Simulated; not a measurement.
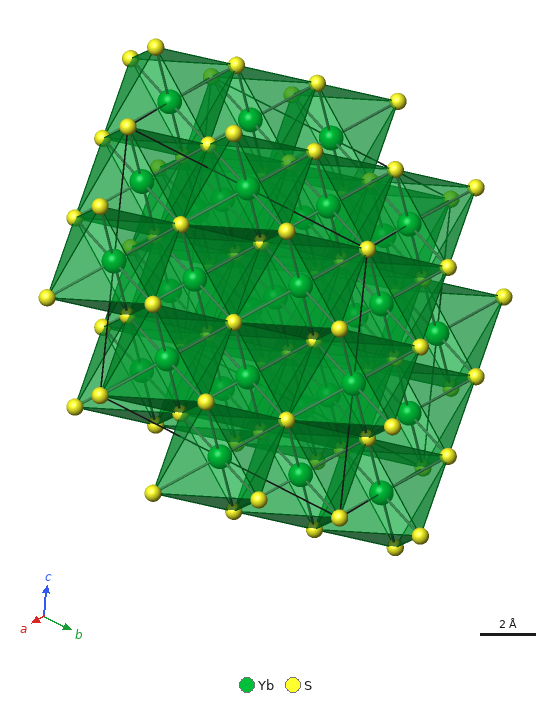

Figure 1. The structure (polyhedral view of the cell of the calculation, seen slightly off an axis; polyhedra are completed across the faces of the cell). An atom can appear more than once, as a periodic image.

Single-point calculation of YbS (charge +1) (part 1 of 2)

System: YbS (defect cell, 32 atoms in the cell, total charge +1).
Method: DFT PBE+U, scalar-relativistic, plane waves, PAW, Ueff = 6 eV on Yb f; Ueff = 5.5 eV on S p, spin-polarised.

It belongs to a series of runs on one base structure; here: charge +1, started evenly, atoms held.

**What the program printed**
```
Yb: projections on atomic orbitals take those of the free atom [Kr 4d10] 4f14 5s2 5p6 5d0 6s2, of charge +0.00 (hamiltonian.pseudopotentials.projection_atoms); the dataset's partial waves leave at most 1.5e-4 of an orbital's norm unspanned inside its sphere
S: projections on atomic orbitals take those of the free atom [Ne] 3s2 3p4, of charge +0.00 (hamiltonian.pseudopotentials.projection_atoms); the dataset's partial waves leave at most 1.6e-7 of an orbital's norm unspanned inside its sphere
Engine: dft, aarch64-unknown-linux-gnu
Pseudopotentials: kind: paw
Pseudopotential: Yb, paw, valence charge 24, recommended cutoff 420 eV (normal), Yb.paw
Pseudopotential: S, paw, valence charge 6, recommended cutoff 420 eV (normal), S.paw
Functional definition: PBE
  parameter kappa = 0.804
  parameter beta = 0.06672455060314922
  exchange = pbe_x(kappa = kappa, mu = beta*pi^2/3)
  correlation = pbe_c(beta = beta)
Crystal: 32 atoms, lattice volume = 786.510 Å³
Basis set: ecut = 420 eV, 15395 PW (Γ), exchange–correlation on 144×144×144 points (8 copies of the dense FFT grid, shifted against one another)
Bands: 288, of which v1, the nominal top of the filled ones, is band 240 counted from 1 (239 counted from 0)
Symmetry: 768 space group operations
Space group: Fm-3m (ITA 225), of the structure as read, at distance tolerance 9.2e-5 Å
Magnetic group: BNS 225.116 (UNI 1618), of the structure as read, at distance tolerance 9.2e-5 Å
k-points: 3 of 8
Non-local potential: Yb, projectors of the file, l = 0: 3, l = 1: 2, l = 2: 2, l = 3: 3
Non-local potential: S, projectors of the file, l = 0: 2, l = 1: 2, l = 2: 2
PAW form: soft (Blöchl's): semilocal exchange-correlation on the pseudo side does not see the compensation charge
PAW one-centre angular grid: Yb, 590 points (default); XC on 64 Gauss nodes
PAW one-centre angular grid: S, 110 points (default); XC on 64 Gauss nodes
Initial density: superposition of atomic densities (chi_scale 0.1, normalization cell)
Starting moments: Σ|m| = 0.992 μB on 16 of 32 sites
Initial wavefunctions: pseudopotential atomic-orbital guess
Functional: x = pbe(κ = 0.804, μ = 0.2195149727645171), c = pbe(β = 0.06672455060314922)
SCF iter   1: F=—  HF=-235186.869349 eV  |F-HF|=—  |Δ(HF+E_count)|=         —  Δρ=3.07e-2 (↑3.07e-2 ↓3.04e-2)  dr2=3.40e1  dr2_m=8.20e-3  M=0.250 μB ∫|m|=0.554 μB  β_m=0.30  ethr=3.10e-3  ⟨swp⟩=5.0  Hψ=5699  notcnv=0  defer=44
preconditioner: auto → Resta (q_TF=auto, 2.512 Å⁻¹)  ε∞=6.6  [insulator: Δε(μ)=0.163 eV  Ē_g=11.861 eV  σ=0.020 eV  W_gap=0.83  n_scr=200 (ndim 8)  ℏωp=28.0 eV  f_vac=0.000  D(μ)=26.66/eV (n_scr^D=200)  ε∞_Penn≈6.6]
spin=Collinear: Resta preconditioning applied to the charge; magnetization (m = ρ↑ − ρ↓) channel mixes plain (no charge-response kernel on spin).
SCF iter   2: F=—  HF=-235183.705665 eV  |F-HF|=—  |Δ(HF+E_count)|=    3.16e0  Δρ=1.64e-2 (↑1.59e-2 ↓1.64e-2)  dr2=1.44e1  dr2_m=7.25e-3  M=0.224 μB ∫|m|=0.491 μB  β_m=0.30  ethr=3.10e-3  ⟨swp⟩=3.7  Hψ=4059  notcnv=0  defer=256
SCF iter   3: F=—  HF=-235181.926747 eV  |F-HF|=—  |Δ(HF+E_count)|=    1.78e0  Δρ=1.10e-2 (↑1.10e-2 ↓1.08e-2)  dr2=4.55e0  dr2_m=3.80e-3  M=0.247 μB ∫|m|=0.457 μB  β_m=0.30  ethr=3.00e-3  ⟨swp⟩=2.7  Hψ=2950  notcnv=0  defer=256
SCF iter   4: F=—  HF=-235181.701766 eV  |F-HF|=—  |Δ(HF+E_count)|=   2.25e-1  Δρ=4.64e-3 (↑4.64e-3 ↓4.32e-3)  dr2=4.67e-1  dr2_m=2.40e-3  M=0.247 μB ∫|m|=0.434 μB  β_m=0.30  ethr=9.50e-4  ⟨swp⟩=2.7  Hψ=3093  notcnv=0  defer=257
SCF iter   5: F=—  HF=-235182.419305 eV  |F-HF|=—  |Δ(HF+E_count)|=   7.18e-1  Δρ=4.17e-3 (↑3.32e-3 ↓4.17e-3)  dr2=7.48e-1  dr2_m=1.83e-3  M=0.248 μB ∫|m|=0.401 μB  β_m=0.30  ethr=9.75e-5  ⟨swp⟩=3.0  Hψ=3292  notcnv=0  defer=257
SCF iter   6: F=—  HF=-235182.368191 eV  |F-HF|=—  |Δ(HF+E_count)|=   5.11e-2  Δρ=2.20e-3 (↑1.65e-3 ↓2.20e-3)  dr2=9.19e-2  dr2_m=9.93e-4  M=0.249 μB ∫|m|=0.376 μB  β_m=0.30  ethr=9.75e-5  ⟨swp⟩=2.7  Hψ=3096  notcnv=0  defer=258
SCF iter   7: F=—  HF=-235182.432237 eV  |F-HF|=—  |Δ(HF+E_count)|=   6.40e-2  Δρ=1.02e-3 (↑7.51e-4 ↓1.02e-3)  dr2=1.92e-2  dr2_m=5.76e-4  M=0.249 μB ∫|m|=0.354 μB  β_m=0.30  ethr=1.92e-5  ⟨swp⟩=2.0  Hψ=2923  notcnv=0  defer=258
SCF iter   8: F=—  HF=-235182.463628 eV  |F-HF|=—  |Δ(HF+E_count)|=   3.14e-2  Δρ=5.39e-4 (↑5.39e-4 ↓3.44e-4)  dr2=2.02e-3  dr2_m=3.31e-4  M=0.249 μB ∫|m|=0.336 μB  β_m=0.30  ethr=4.02e-6  ⟨swp⟩=2.0  Hψ=2940  notcnv=0  defer=258
SCF iter   9: F=—  HF=-235182.487774 eV  |F-HF|=—  |Δ(HF+E_count)|=   2.41e-2  Δρ=4.27e-4 (↑4.27e-4 ↓3.30e-4)  dr2=2.37e-3  dr2_m=2.00e-4  M=0.249 μB ∫|m|=0.322 μB  β_m=0.30  ethr=4.21e-7  ⟨swp⟩=3.0  Hψ=2978  notcnv=0  defer=258
Mixer restart at iter 9: flushing history
spin-set hold released at iteration 9 (site moments contracting): the magnetisation degrees of freedom join the quasi-Newton model from the next iteration; the mixer history was flushed
SCF iter  10: F=—  HF=-235182.498688 eV  |F-HF|=—  |Δ(HF+E_count)|=   1.09e-2  Δρ=2.56e-4 (↑2.32e-4 ↓2.56e-4)  dr2=1.41e-3  dr2_m=1.24e-4  M=0.250 μB ∫|m|=0.310 μB  β_m=0.65  ethr=4.21e-7  ⟨swp⟩=2.0  Hψ=2497  notcnv=0  defer=258
SCF iter  11: F=—  HF=-235182.514253 eV  |F-HF|=—  |Δ(HF+E_count)|=   1.56e-2  Δρ=4.67e-4 (↑4.64e-4 ↓4.67e-4)  dr2=4.70e-3  dr2_m=8.13e-6  M=0.250 μB ∫|m|=0.276 μB  β_m=0.49  ethr=2.94e-7  ⟨swp⟩=3.0  Hψ=3540  notcnv=0  defer=258
SCF iter  12: F=—  HF=-235182.510631 eV  |F-HF|=—  |Δ(HF+E_count)|=   3.62e-3  Δρ=9.74e-5 (↑6.64e-5 ↓9.74e-5)  dr2=4.35e-4  dr2_m=3.41e-6  M=0.250 μB ∫|m|=0.271 μB  β_m=0.65  ethr=2.94e-7  ⟨swp⟩=3.0  Hψ=3791  notcnv=0  defer=258
SCF iter  13: F=—  HF=-235182.510568 eV  |F-HF|=—  |Δ(HF+E_count)|=   6.34e-5  Δρ=2.82e-5 (↑2.57e-5 ↓2.82e-5)  dr2=2.34e-5  dr2_m=8.34e-7  M=0.250 μB ∫|m|=0.265 μB  β_m=0.82  ethr=9.09e-8  ⟨swp⟩=2.2  Hψ=2617  notcnv=0  defer=258
SCF iter  14: F=—  HF=-235182.510103 eV  |F-HF|=—  |Δ(HF+E_count)|=   4.64e-4  Δρ=9.46e-6 (↑8.46e-6 ↓9.46e-6)  dr2=2.00e-6  dr2_m=7.03e-8  M=0.250 μB ∫|m|=0.262 μB  β_m=0.91  ethr=4.89e-9  ⟨swp⟩=2.0  Hψ=2582  notcnv=0  defer=258
SCF iter  15: F=—  HF=-235182.510106 eV  |F-HF|=—  |Δ(HF+E_count)|=   2.86e-6  Δρ=1.84e-6 (↑1.84e-6 ↓1.45e-6)  dr2=1.39e-7  dr2_m=1.57e-9  M=0.250 μB ∫|m|=0.260 μB  β_m=0.91  ethr=4.18e-10  ⟨swp⟩=2.0  Hψ=2450  notcnv=0  defer=258
SCF iter  16: F=-235182.510106 eV  HF=-235182.510106 eV  |F-HF|=1.88e-8  |Δ(HF+E_count)|=   1.28e-7  Δρ=8.17e-7 (↑7.24e-7 ↓8.17e-7)  dr2=2.45e-8  dr2_m=9.40e-11  M=0.250 μB ∫|m|=0.260 μB  ethr=2.09e-11  ⟨swp⟩=17.2  Hψ=15361  notcnv=0
SCF 1 converged in 16 iterations: F = -235182.510106 eV  dr2 = 2.45e-8
  greatest PAW one-centre occupation: 0.996 electrons in one spin orbital (limit 2), on the Yb atom at site 15 (counted from 0), in its partial waves of l = 0
```

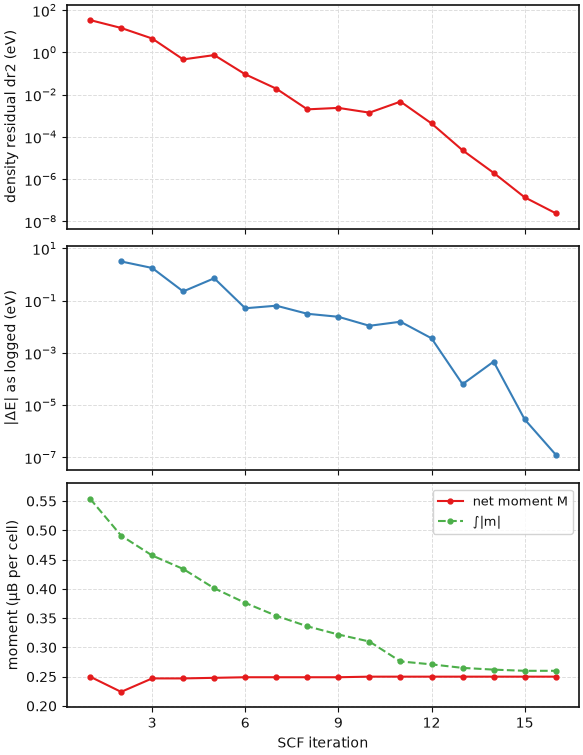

Figure 2. Convergence of the self-consistent field: density residual dr2, size of the energy change and magnetic moment against the SCF iteration. The residual comes down, with one marked jump up, by a factor of about 3, at step 11. The net moment stays at 0.2 μB per cell.

```
SCF converged after 16 iterations
Magnetization: 0.2497 μB (239.6248 up, 239.3752 down)
Absolute magnetization: 0.2600 μB (∫|ρ↑−ρ↓|, with the PAW one-centre terms)
Spin contamination: 0.0000 ħ² per cell (⟨S²⟩ above its minimum at these occupations)
Per-site moments (μB) at R_I (Å): [(0.014262673970064171, 1.1993390795925), (0.01426267397006417, 1.1993390795925), (0.014262673970064196, 1.1993390795925), (0.014262673970064171, 1.1993390795925), (0.014262673970064135, 1.1993390795925), (0.014262673970064171, 1.1993390795925), (0.01426267397006417, 1.1993390795925), (0.014262673970064196, 1.1993390795925), (0.01426267397006417, 1.1993390795925), (0.014262673970064196, 1.1993390795925), (0.014262673970064135, 1.1993390795925), (0.014262673970064171, 1.1993390795925), (0.014262673970064135, 1.1993390795925), (0.01426267397006417, 1.1993390795925), (0.014262673970064196, 1.1993390795925), (0.014262673970064135, 1.1993390795925), (0.001495259567598713, 1.1993390795925), (0.0014952595675987144, 1.1993390795925), (0.0014952595675987615, 1.1993390795925), (0.001495259567598713, 1.1993390795925), (0.0014952595675986808, 1.1993390795925), (0.001495259567598713, 1.1993390795925), (0.0014952595675987144, 1.1993390795925), (0.0014952595675987615, 1.1993390795925), (0.0014952595675987144, 1.1993390795925), (0.0014952595675987615, 1.1993390795925), (0.0014952595675986808, 1.1993390795925), (0.001495259567598713, 1.1993390795925), (0.0014952595675986808, 1.1993390795925), (0.0014952595675987144, 1.1993390795925), (0.0014952595675987615, 1.1993390795925), (0.0014952595675986808, 1.1993390795925)]
Free energy (F): -235182.510106 eV
Harris-Foulkes:  -235182.510106 eV  (|F-HF|=1.88e-8)
Internal energy: -235182.504094 eV  (E = F + TS)
E sigma→0 (E₀):  -235182.507100 eV
Entropy (-TS):   -0.006013 eV (-0.188 meV/atom)
Fermi energy:    8.729046 eV
--- Per-component energies (eV) ---
  E_band       = -107.314785
  E_kinetic    = 7362.401824
  E_local      = -104292.398000  (includes V_loc(G=0)·N_el)
  E_nonlocal   = 9453.849468
  E_hartree    = 45604.135303
  E_xc         = -4164.003077
  E_vxc        = -4648.593551  (∫ρ·V_xc dr)
  E_hubbard    = 43.039638  (on-site DFT+U / exact-exchange correction)
  E_vhub       = -798.051792  (the Hubbard potential's part of the band-sum identity)
  E_paw        = -127385.392954  (= ΣΔE_a)
  E_vpaw       = 1607.219693  (= ΣTr[D̂ρ^β])
  E_aug_tail   = 0.000068  (compensation charges beyond the density's cutoff)
  E_ewald      = -61804.136361
  E_smearing   = -0.006013  (= −TS)
  E_closure    = -0.000000  (closes the sum)
  E_deformation_potential = 16.282307  (in the stress; not in F)
  Σ components = -235182.510106   (vs F -235182.510106, Δ=0.00e0)
--- Forces (eV/Å), atoms counted from 1 ---
  atom   1  Yb    -0.00000000     0.00000000    -0.00000000
  atom   2  Yb    -0.00000000     0.00000000    -0.00000000
  atom   3  Yb    -0.00000000     0.00000000     0.00000000
  atom   4  Yb     0.00000000     0.00000000     0.00000000
  atom   5  Yb    -0.00000000     0.00000000     0.00000000
  atom   6  Yb     0.00000000     0.00000000    -0.00000000
  atom   7  Yb     0.00000000     0.00000000    -0.00000000
  atom   8  Yb    -0.00000000     0.00000000    -0.00000000
  atom   9  Yb    -0.00000000     0.00000000     0.00000000
  atom  10  Yb    -0.00000000     0.00000000     0.00000000
  atom  11  Yb     0.00000000     0.00000000    -0.00000000
  atom  12  Yb     0.00000000     0.00000000    -0.00000000
  atom  13  Yb     0.00000000     0.00000000    -0.00000000
  atom  14  Yb     0.00000000     0.00000000    -0.00000000
  atom  15  Yb    -0.00000000    -0.00000000     0.00000000
  atom  16  Yb     0.00000000     0.00000000    -0.00000000
  atom  17  S     -0.00000000     0.00000000     0.00000000
  atom  18  S     -0.00000000    -0.00000000    -0.00000000
  atom  19  S     -0.00000000     0.00000000    -0.00000000
  atom  20  S     -0.00000000    -0.00000000     0.00000000
  atom  21  S     -0.00000000     0.00000000     0.00000000
  atom  22  S     -0.00000000    -0.00000000     0.00000000
  atom  23  S     -0.00000000    -0.00000000     0.00000000
  atom  24  S     -0.00000000    -0.00000000     0.00000000
  atom  25  S     -0.00000000     0.00000000    -0.00000000
  atom  26  S     -0.00000000    -0.00000000    -0.00000000
  atom  27  S     -0.00000000     0.00000000     0.00000000
  atom  28  S     -0.00000000    -0.00000000     0.00000000
  atom  29  S     -0.00000000    -0.00000000    -0.00000000
  atom  30  S     -0.00000000    -0.00000000    -0.00000000
  atom  31  S     -0.00000000    -0.00000000     0.00000000
  atom  32  S     -0.00000000    -0.00000000    -0.00000000
  max |Σ_I F_I| component: 1.30e-27 eV/Å
--- Band table (eV; the first three rows and the last of 6) ---
  k-point 0 ↑: bands = ["-40.2381", "-40.2381", "-40.2381", "-40.2381", "-40.2381", "-40.2381", "-40.2381", "-40.2381", "-40.2381", "-40.2381", ... 78 levels left out ..., "5.1032", "5.1032", "5.1032", "5.1032", "5.2050", "5.2050", "5.2050", "6.2207", "6.2207", "6.2207", "6.2207", "6.2207", "6.2207", "6.2207", "6.2207", "6.2207", "6.2207", "6.2207", "6.2207", "6.3753", "6.3753", "6.3753", "6.3753", "6.3753", "6.3753", "6.3837", "6.3837", "6.3837", "6.3837",
      "6.3837", "6.3837", "6.3837", "6.3837", "6.3837", "6.3837", "6.3837", "6.3837", "6.8842", "6.8842", "6.8842", "8.3234", "8.3534", "8.3534", "8.3534", "8.3534", "8.3534", "8.3534", "8.3534", "8.3534", "8.3534", "8.3534", "8.3534", "8.3534", "8.3640", "8.3640", "8.3640", "8.3742", "8.3742", "8.3742", "8.3742", "8.3742", "8.3742", "8.3742", "8.3742", "8.3742", "8.3742", "8.3742", "8.3742", "8.3758",
      "8.3758", "8.3758", "8.3758", "8.3758", "8.3758", "8.3758", "8.3758", "8.3758", "8.3758", "8.3758", "8.3758", "8.4044", "8.4044", "8.4044", "8.4044", "8.4044", "8.4044", "8.4106", "8.4106", "8.4106", "8.4151", "8.4151", "8.4151", "8.4263", "8.4263", "8.4263", "8.4263", "8.4263", "8.4263", "8.4263", "8.4263", "8.4263", "8.4263", "8.4263", "8.4263", "8.4272", "8.4272", "8.4272", "8.4494", "8.4494",
      "8.4494", "8.4494", "8.4494", "8.4494", "8.4494", "8.4494", "8.4494", "8.4494", "8.4494", "8.4494", "8.4602", "8.4602", "8.4602", "8.4602", "8.4602", "8.4602", "8.4602", "8.4602", "8.4602", "8.4602", "8.4602", "8.4602", "8.4826", "8.4826", "8.4826", "8.4826", "8.4826", "8.4826", "8.4826", "8.4826", "8.4826", "8.4826", "8.4826", "8.4826", "8.6243", "8.6243", "8.6243", "8.6243", "8.6243", "8.6243",
      "8.8397", "8.8397", "8.8397", "10.8857", "10.8857", "10.8857", "11.9682", "12.9333", "12.9333", "12.9333", "13.6463", "13.6463", "13.6463", "13.7322", "13.7322", "13.7322", "13.7322", "13.7322", "13.7322", "13.7322", "13.7322", "13.7322", "13.7322", "13.7322", "13.7322", "13.8458", "13.8458", "14.4039", "14.4039", "14.4039", "14.4039", "14.4039", "14.4039", "14.4039", "14.4039", "14.4039", "14.4039", "14.4039", "14.4039", "14.6462",
      "14.6462", "14.6462", "14.6462", "14.6462", "14.6462", "14.6462", "14.6462", "14.6462", "14.6462", "14.6462", "14.6462"]
```

The PBE+U single point behind this (32 atoms in its input) took 42 s (wall time) on 8 threads of Arm Neoverse V1, with a peak memory of 5.5 GiB. Command: `dft run input.yaml --threads 8 --pin off --max-ram 14336MiB --backend cpu --events-out ev --progress --plain --runs-dir out`. The host was shared with other jobs. The program was a development build.
